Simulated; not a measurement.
## Molecular dynamics of GeSi16 (part 1 of 3)

The run: molecular dynamics of GeSi16 (defect cell, 17 atoms in the cell). Method and program: DFT LDA, scalar-relativistic, plane waves, PAW, PAW set soft_1, no spin polarisation.

It belongs to a series of runs on one base structure; here: dynamics from the start. Figures and captions count atoms from 1; the log counts them from 0 in places.

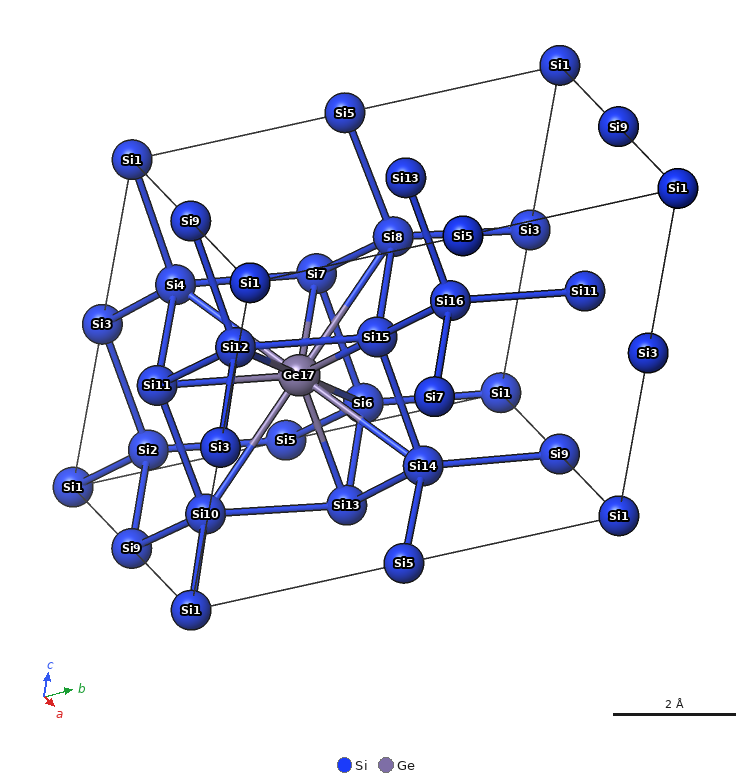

**Figure 1.** The starting structure (ball-and-stick view of the cell of the calculation, seen slightly off an axis; atoms are numbered from 1 in the order of the input). An atom can appear more than once, as a periodic image. Near neighbours in the periodic cell (some may lie outside the picture): Si has 4 Si at 2.29 to 2.34 Å; Si has 1 Ge at 2.42 to 2.77 Å and 4 Si at 2.29 to 2.40 Å; Ge has 10 Si at 2.42 to 2.77 Å.

**Input file**
```yaml
accuracy: low
crystal:
  lattice:
    - [0.0, 5.43, 5.43]
    - [5.43, 0.0, 5.43]
    - [5.43, 5.43, 0.0]
  atoms:
    - { symbol: Si, position: [0.00044535, 0.00013712, 0.00079964] }
    - { symbol: Si, position: [0.12481906, 0.12461316, 0.12503572] }
    - { symbol: Si, position: [0.00037423, 6.508e-05, 0.49813662] }
    - { symbol: Si, position: [0.12033803, 0.1199586, 0.6295464] }
    - { symbol: Si, position: [0.00025994, 0.49772112, 0.00064097] }
    - { symbol: Si, position: [0.12027128, 0.6288816, 0.12074594] }
    - { symbol: Si, position: [-0.01102791, 0.50294025, 0.50364796] }
    - { symbol: Si, position: [0.12024984, 0.62878925, 0.62936194] }
    - { symbol: Si, position: [0.49792631, -2.98e-06, 0.0006823] }
    - { symbol: Si, position: [0.62919215, 0.11991883, 0.12076876] }
    - { symbol: Si, position: [0.50332674, -0.01149043, 0.50370362] }
    - { symbol: Si, position: [0.62910399, 0.11989406, 0.62940679] }
    - { symbol: Si, position: [0.50316124, 0.50283497, -0.01040342] }
    - { symbol: Si, position: [0.62897405, 0.62870857, 0.1207122] }
    - { symbol: Si, position: [0.50303757, 0.50269877, 0.50347452] }
    - { symbol: Si, position: [0.62449718, 0.62403202, 0.62513023] }
    - { symbol: Ge, position: [0.37447103, 0.3739865, 0.3751331] }
basis:
  ecutwfc: 420.0
kpoints:
  mp_grid: { grid: [2, 2, 2] }
hamiltonian:
  xc: lda
  pseudopotentials: { kind: paw, paw: { folder: soft_1 } }
scf:
  occupations: { method: fermi_dirac, width: 0.05 }
  lower_state_search: "off"
md:
  timestep: 2
  n_steps: 300
  ensemble: nvt_langevin
  temperature: 1200.0
  initial_velocities: maxwell_boltzmann
  seed: 879053
  friction: 0.02
```

Machine: 1 thread of Intel Xeon (Granite Rapids), 32 GiB of memory available, shared host.

Launch command:
```bash
dft run input.yaml --threads 1 --pin off --max-ram 3072MiB --backend cpu --events-out ev --progress --plain --runs-dir out
```

**What the program printed**
```
Warning: md: disabling space-group detection — thermal motion breaks the input geometry's symmetry, so no spatial operation reduces the k-mesh or symmetrises the density; time reversal is kept, so that k and −k are solved as one point where they differ and the mesh holds both, and exact exchange and, on two spinor components, a DFT+U term hold to it where the run has them: on two components no moment then forms, and a state that bears one, which a typed moment (crystal.atoms[].spin; refused beside efield: under a hybrid functional) reaches, can lie lower, under hf by electronvolts; crystal.symmetry.detect: false (a key that needs symmetry detection or time reversal refuses this as the deck is read) with time_reversal: false beside it drops time reversal too
Warning: [file] the record states the generating functional pbe (its physics header spells it `PBE`), which answers neither for hamiltonian.xc's functional nor for the lda family's — results may be inconsistent (PPs are generated against a specific XC)
Warning: [file] the record states the generating functional pbe (its physics header spells it `PBE`), which answers neither for hamiltonian.xc's functional nor for the lda family's — results may be inconsistent (PPs are generated against a specific XC)
Engine: dft, x86_64-unknown-linux-gnu
Pseudopotentials: kind: paw
Pseudopotential: Si, paw, valence charge 4, recommended cutoff 420 eV (normal), [file]
Pseudopotential: Ge, paw, valence charge 14, recommended cutoff 420 eV (normal), [file]
Functional definition: SPW92
  exchange = slater_x
  correlation = pw_c
Crystal: 17 atoms, lattice volume = 320.206 Å³
Basis set: ecut = 420 eV, 6231 PW (Γ)
Bands: 56, of which v1, the nominal top of the filled ones, is band 39 counted from 1 (38 counted from 0)
Symmetry: 1 space group operations
k-points: 8
Non-local potential: Si, projectors of the file, l = 0: 2, l = 1: 2, l = 2: 1
Non-local potential: Ge, projectors of the file, l = 0: 2, l = 1: 2, l = 2: 3, l = 3: 1
PAW form: soft (Blöchl's): semilocal exchange-correlation on the pseudo side does not see the compensation charge
PAW frozen core: Si, regenerated for the run's functional, and the local potential with it (the file was generated under x = pbe(κ = 0.804, μ = 0.2195149727645171), c = pbe(β = 0.06672455060314922))
PAW frozen core: Ge, regenerated for the run's functional, and the local potential with it (the file was generated under x = pbe(κ = 0.804, μ = 0.2195149727645171), c = pbe(β = 0.06672455060314922))
PAW one-centre angular grid: Si, 110 points (default); XC on 64 Gauss nodes
PAW one-centre angular grid: Ge, 590 points (default); XC on 64 Gauss nodes
Initial density: superposition of atomic densities (chi_scale 0.1, normalization cell, long waves kept (reshape's long-wave potential 0.02 eV rms))
Initial wavefunctions: pseudopotential atomic-orbital guess
Functional: x = slater, c = lda
SCF iter   1: F=—  HF=-13952.249954 eV  |F-HF|=—  |Δ(HF+E_count)|=         —  Δρ=4.55e-2  dr2=6.48e0  ethr=3.10e-3  ⟨swp⟩=9.0  Hψ=2474  notcnv=0  defer=10
preconditioner: auto → Resta (q_TF=auto, 2.156 Å⁻¹)  ε∞=5.4  [insulator: Δε(μ)=0.256 eV  Ē_g=8.154 eV  σ=0.050 eV  W_gap=0.70  n_scr=58 (ndim 8)  ℏωp=17.1 eV  f_vac=0.000  D(μ)=4.15/eV (n_scr^D=14)  ε∞_Penn≈5.4]
SCF iter   2: F=—  HF=-13950.804712 eV  |F-HF|=—  |Δ(HF+E_count)|=    1.45e0  Δρ=2.56e-2  dr2=2.16e0  ethr=3.10e-3  ⟨swp⟩=3.9  Hψ=896  notcnv=0  defer=34
SCF iter   3: F=—  HF=-13950.118051 eV  |F-HF|=—  |Δ(HF+E_count)|=   6.87e-1  Δρ=2.28e-3  dr2=2.81e-2  ethr=2.78e-3  ⟨swp⟩=3.4  Hψ=847  notcnv=0  defer=34
SCF iter   4: F=—  HF=-13950.109553 eV  |F-HF|=—  |Δ(HF+E_count)|=   8.50e-3  Δρ=1.42e-3  dr2=6.06e-3  ethr=3.60e-5  ⟨swp⟩=2.9  Hψ=892  notcnv=0  defer=34
SCF iter   5: F=—  HF=-13950.109784 eV  |F-HF|=—  |Δ(HF+E_count)|=   2.31e-4  Δρ=4.27e-4  dr2=9.24e-4  ethr=7.76e-6  ⟨swp⟩=2.0  Hψ=708  notcnv=0  defer=34
SCF iter   6: F=—  HF=-13950.109804 eV  |F-HF|=—  |Δ(HF+E_count)|=   1.99e-5  Δρ=9.42e-5  dr2=4.67e-5  ethr=1.18e-6  ⟨swp⟩=2.1  Hψ=710  notcnv=0  defer=34
SCF iter   7: F=—  HF=-13950.109824 eV  |F-HF|=—  |Δ(HF+E_count)|=   2.02e-5  Δρ=1.83e-5  dr2=8.49e-7  ethr=5.99e-8  ⟨swp⟩=3.0  Hψ=765  notcnv=0  defer=34
SCF iter   8: F=—  HF=-13950.109786 eV  |F-HF|=—  |Δ(HF+E_count)|=   3.78e-5  Δρ=2.14e-6  dr2=2.48e-8  ethr=1.09e-9  ⟨swp⟩=2.0  Hψ=762  notcnv=0  defer=34
SCF iter   9: F=-13950.109786 eV  HF=-13950.109786 eV  |F-HF|=1.51e-9  |Δ(HF+E_count)|=   3.31e-9  Δρ=6.60e-7  dr2=2.00e-9  ethr=2.18e-11  ⟨swp⟩=4.5  Hψ=1392  notcnv=0
SCF 1 converged in 9 iterations: F = -13950.109786 eV  dr2 = 2.00e-9
  greatest PAW one-centre occupation: 0.998 electrons in one spin orbital (limit 2), on the Ge atom at site 16 (counted from 0), in its partial waves of l = 2
md step     0: t =     0.00 fs  T =  1129.4 K  F+E_penalty+E_count = -13950.10978610 eV  E_kin = 2.481792 eV  (9 SCF iters)
Initial density: handed on by an earlier stage of this run
Initial wavefunctions: those handed on with the density
iter 1 solved again at ethr=1.67e-5 eV; its pass at ethr=3.10e-3 eV (dr2=1.30e-2 eV) is discarded
SCF iter   1: F=—  HF=-13950.070832 eV  |F-HF|=—  |Δ(HF+E_count)|=         —  Δρ=1.83e-3  dr2=1.72e-2  ethr=1.67e-5  ⟨swp⟩=5.6  Hψ=2593  notcnv=0  defer=2
eigensolver tolerance schedule calibrated: the retry pair's looser diagonalisation under-reported the residual by θ = 0.25 (0.11/decade); ethr = c·dr2/N_el runs at the constant in force after the calibration composes with the one it found (an armed cap, an earlier calibration), c = 8.5e-2
preconditioner: auto → Kerker (q_TF=auto, 2.156 Å⁻¹)  [metal: Δε(μ)=0.088 eV  Ē_g=7.968 eV  σ=0.050 eV  W_gap=0.38  n_scr=58 (ndim 8)  ℏωp=17.1 eV  f_vac=0.000  D(μ)=3.80/eV (n_scr^D=14)]
SCF iter   2: F=—  HF=-13950.067651 eV  |F-HF|=—  |Δ(HF+E_count)|=   3.18e-3  Δρ=1.02e-3  dr2=5.39e-3  ethr=1.67e-5  ⟨swp⟩=1.5  Hψ=482  notcnv=0  defer=1
SCF iter   3: F=—  HF=-13950.066305 eV  |F-HF|=—  |Δ(HF+E_count)|=   1.35e-3  Δρ=9.86e-5  dr2=4.84e-5  ethr=5.88e-6  ⟨swp⟩=2.1  Hψ=604  notcnv=0  defer=2
SCF iter   4: F=—  HF=-13950.066318 eV  |F-HF|=—  |Δ(HF+E_count)|=   1.31e-5  Δρ=5.04e-5  dr2=1.41e-5  ethr=5.28e-8  ⟨swp⟩=2.0  Hψ=757  notcnv=0  defer=2
SCF iter   5: F=—  HF=-13950.066275 eV  |F-HF|=—  |Δ(HF+E_count)|=   4.33e-5  Δρ=1.84e-5  dr2=3.23e-6  ethr=1.54e-8  ⟨swp⟩=2.0  Hψ=741  notcnv=0  defer=2
SCF iter   6: F=—  HF=-13950.066274 eV  |F-HF|=—  |Δ(HF+E_count)|=   6.31e-7  Δρ=6.23e-6  dr2=2.80e-7  ethr=3.53e-9  ⟨swp⟩=2.9  Hψ=694  notcnv=0  defer=2
SCF iter   7: F=-13950.066274 eV  HF=-13950.066274 eV  |F-HF|=2.46e-9  |Δ(HF+E_count)|=   2.05e-8  Δρ=1.04e-6  dr2=5.32e-9  ethr=1.86e-11  ⟨swp⟩=3.6  Hψ=1791  notcnv=0
SCF 2 converged in 7 iterations: F = -13950.066274 eV  dr2 = 5.32e-9
md step     1: t =     2.00 fs  T =  1129.5 K  F+E_penalty+E_count = -13950.06627411 eV  E_kin = 2.481946 eV  (7 SCF iters)
[... from here on the SCF iterations and repeated set-up lines of each step are left out, up to the last step ...]
md step     2: t =     4.00 fs  T =  1017.4 K  F+E_penalty+E_count = -13949.94619665 eV  E_kin = 2.235732 eV  (7 SCF iters)
md step     3: t =     6.00 fs  T =  1179.2 K  F+E_penalty+E_count = -13949.75482838 eV  E_kin = 2.591210 eV  (7 SCF iters)
md step     4: t =     8.00 fs  T =  1189.6 K  F+E_penalty+E_count = -13949.49523977 eV  E_kin = 2.614048 eV  (7 SCF iters)
md step     5: t =    10.00 fs  T =  1015.8 K  F+E_penalty+E_count = -13949.20799148 eV  E_kin = 2.232136 eV  (6 SCF iters)
md step     6: t =    12.00 fs  T =   906.2 K  F+E_penalty+E_count = -13948.91848471 eV  E_kin = 1.991253 eV  (6 SCF iters)
md step     7: t =    14.00 fs  T =   787.8 K  F+E_penalty+E_count = -13948.65505632 eV  E_kin = 1.731105 eV  (6 SCF iters)
md step     8: t =    16.00 fs  T =   849.3 K  F+E_penalty+E_count = -13948.45480360 eV  E_kin = 1.866299 eV  (6 SCF iters)
md step     9: t =    18.00 fs  T =   729.7 K  F+E_penalty+E_count = -13948.31823390 eV  E_kin = 1.603539 eV  (6 SCF iters)
md step    10: t =    20.00 fs  T =   749.6 K  F+E_penalty+E_count = -13948.20835855 eV  E_kin = 1.647173 eV  (7 SCF iters)
md step    11: t =    22.00 fs  T =   650.9 K  F+E_penalty+E_count = -13948.10595015 eV  E_kin = 1.430270 eV  (7 SCF iters)
md step    12: t =    24.00 fs  T =   646.4 K  F+E_penalty+E_count = -13948.03803212 eV  E_kin = 1.420436 eV  (6 SCF iters)
md step    13: t =    26.00 fs  T =   752.8 K  F+E_penalty+E_count = -13948.00458364 eV  E_kin = 1.654167 eV  (6 SCF iters)
md step    14: t =    28.00 fs  T =   970.3 K  F+E_penalty+E_count = -13947.99565935 eV  E_kin = 2.132161 eV  (6 SCF iters)
md step    15: t =    30.00 fs  T =  1118.5 K  F+E_penalty+E_count = -13948.00144076 eV  E_kin = 2.457883 eV  (7 SCF iters)
md step    16: t =    32.00 fs  T =  1008.2 K  F+E_penalty+E_count = -13948.02654714 eV  E_kin = 2.215334 eV  (6 SCF iters)
md step    17: t =    34.00 fs  T =  1043.5 K  F+E_penalty+E_count = -13948.06335507 eV  E_kin = 2.292986 eV  (6 SCF iters)
md step    18: t =    36.00 fs  T =   956.6 K  F+E_penalty+E_count = -13948.09718491 eV  E_kin = 2.101983 eV  (6 SCF iters)
md step    19: t =    38.00 fs  T =   928.9 K  F+E_penalty+E_count = -13948.13471306 eV  E_kin = 2.041098 eV  (6 SCF iters)
md step    20: t =    40.00 fs  T =  1021.7 K  F+E_penalty+E_count = -13948.17099386 eV  E_kin = 2.245130 eV  (7 SCF iters)
md step    21: t =    42.00 fs  T =  1031.0 K  F+E_penalty+E_count = -13948.21544477 eV  E_kin = 2.265450 eV  (7 SCF iters)
md step    22: t =    44.00 fs  T =  1078.6 K  F+E_penalty+E_count = -13948.26061375 eV  E_kin = 2.370074 eV  (6 SCF iters)
md step    23: t =    46.00 fs  T =  1231.0 K  F+E_penalty+E_count = -13948.31021645 eV  E_kin = 2.705017 eV  (6 SCF iters)
md step    24: t =    48.00 fs  T =  1181.2 K  F+E_penalty+E_count = -13948.35212274 eV  E_kin = 2.595642 eV  (6 SCF iters)
md step    25: t =    50.00 fs  T =  1105.6 K  F+E_penalty+E_count = -13948.37334780 eV  E_kin = 2.429476 eV  (6 SCF iters)
md step    26: t =    52.00 fs  T =  1002.0 K  F+E_penalty+E_count = -13948.40954855 eV  E_kin = 2.201792 eV  (6 SCF iters)
md step    27: t =    54.00 fs  T =  1111.2 K  F+E_penalty+E_count = -13948.44847315 eV  E_kin = 2.441701 eV  (6 SCF iters)
md step    28: t =    56.00 fs  T =  1019.5 K  F+E_penalty+E_count = -13948.48027522 eV  E_kin = 2.240242 eV  (6 SCF iters)
md step    29: t =    58.00 fs  T =  1112.2 K  F+E_penalty+E_count = -13948.52526475 eV  E_kin = 2.444077 eV  (6 SCF iters)
md step    30: t =    60.00 fs  T =  1093.3 K  F+E_penalty+E_count = -13948.55075548 eV  E_kin = 2.402525 eV  (8 SCF iters)
md step    31: t =    62.00 fs  T =  1118.0 K  F+E_penalty+E_count = -13948.54800266 eV  E_kin = 2.456625 eV  (6 SCF iters)
md step    32: t =    64.00 fs  T =  1154.7 K  F+E_penalty+E_count = -13948.53321042 eV  E_kin = 2.537346 eV  (6 SCF iters)
md step    33: t =    66.00 fs  T =  1177.7 K  F+E_penalty+E_count = -13948.49924188 eV  E_kin = 2.587853 eV  (5 SCF iters)
md step    34: t =    68.00 fs  T =  1104.2 K  F+E_penalty+E_count = -13948.43402785 eV  E_kin = 2.426355 eV  (6 SCF iters)
md step    35: t =    70.00 fs  T =  1109.8 K  F+E_penalty+E_count = -13948.35830750 eV  E_kin = 2.438660 eV  (6 SCF iters)
md step    36: t =    72.00 fs  T =   970.7 K  F+E_penalty+E_count = -13948.27377139 eV  E_kin = 2.132982 eV  (6 SCF iters)
md step    37: t =    74.00 fs  T =   907.0 K  F+E_penalty+E_count = -13948.18824117 eV  E_kin = 1.993116 eV  (6 SCF iters)
md step    38: t =    76.00 fs  T =   906.9 K  F+E_penalty+E_count = -13948.12059158 eV  E_kin = 1.992738 eV  (6 SCF iters)
md step    39: t =    78.00 fs  T =   875.7 K  F+E_penalty+E_count = -13948.09049726 eV  E_kin = 1.924316 eV  (6 SCF iters)
md step    40: t =    80.00 fs  T =   815.1 K  F+E_penalty+E_count = -13948.09641034 eV  E_kin = 1.791152 eV  (7 SCF iters)
md step    41: t =    82.00 fs  T =   800.1 K  F+E_penalty+E_count = -13948.10482545 eV  E_kin = 1.758057 eV  (6 SCF iters)
md step    42: t =    84.00 fs  T =   845.0 K  F+E_penalty+E_count = -13948.12147532 eV  E_kin = 1.856790 eV  (6 SCF iters)
md step    43: t =    86.00 fs  T =   948.8 K  F+E_penalty+E_count = -13948.12786401 eV  E_kin = 2.084972 eV  (6 SCF iters)
md step    44: t =    88.00 fs  T =  1034.8 K  F+E_penalty+E_count = -13948.08839187 eV  E_kin = 2.273827 eV  (6 SCF iters)
md step    45: t =    90.00 fs  T =  1172.9 K  F+E_penalty+E_count = -13948.00127583 eV  E_kin = 2.577321 eV  (6 SCF iters)
md step    46: t =    92.00 fs  T =  1360.1 K  F+E_penalty+E_count = -13947.89902164 eV  E_kin = 2.988642 eV  (7 SCF iters)
md step    47: t =    94.00 fs  T =  1252.1 K  F+E_penalty+E_count = -13947.78799336 eV  E_kin = 2.751345 eV  (6 SCF iters)
md step    48: t =    96.00 fs  T =  1181.2 K  F+E_penalty+E_count = -13947.67338212 eV  E_kin = 2.595695 eV  (7 SCF iters)
md step    49: t =    98.00 fs  T =  1127.5 K  F+E_penalty+E_count = -13947.55447262 eV  E_kin = 2.477591 eV  (6 SCF iters)
md step    50: t =   100.00 fs  T =  1142.8 K  F+E_penalty+E_count = -13947.44078359 eV  E_kin = 2.511150 eV  (8 SCF iters)
md step    51: t =   102.00 fs  T =  1125.0 K  F+E_penalty+E_count = -13947.36447514 eV  E_kin = 2.472111 eV  (7 SCF iters)
md step    52: t =   104.00 fs  T =  1231.5 K  F+E_penalty+E_count = -13947.31820686 eV  E_kin = 2.706186 eV  (6 SCF iters)
md step    53: t =   106.00 fs  T =  1117.1 K  F+E_penalty+E_count = -13947.26860608 eV  E_kin = 2.454781 eV  (6 SCF iters)
md step    54: t =   108.00 fs  T =  1149.5 K  F+E_penalty+E_count = -13947.21798421 eV  E_kin = 2.526025 eV  (6 SCF iters)
md step    55: t =   110.00 fs  T =   987.5 K  F+E_penalty+E_count = -13947.16759620 eV  E_kin = 2.169923 eV  (6 SCF iters)
md step    56: t =   112.00 fs  T =  1120.8 K  F+E_penalty+E_count = -13947.13601827 eV  E_kin = 2.462772 eV  (6 SCF iters)
md step    57: t =   114.00 fs  T =  1244.0 K  F+E_penalty+E_count = -13947.10149644 eV  E_kin = 2.733633 eV  (6 SCF iters)
```

The LDA dynamics run behind this (17 atoms in its input) took 14 min (wall time) on one thread of Intel Xeon 6975P-C (Granite Rapids). The machine was shared with other jobs. The program was a development build.
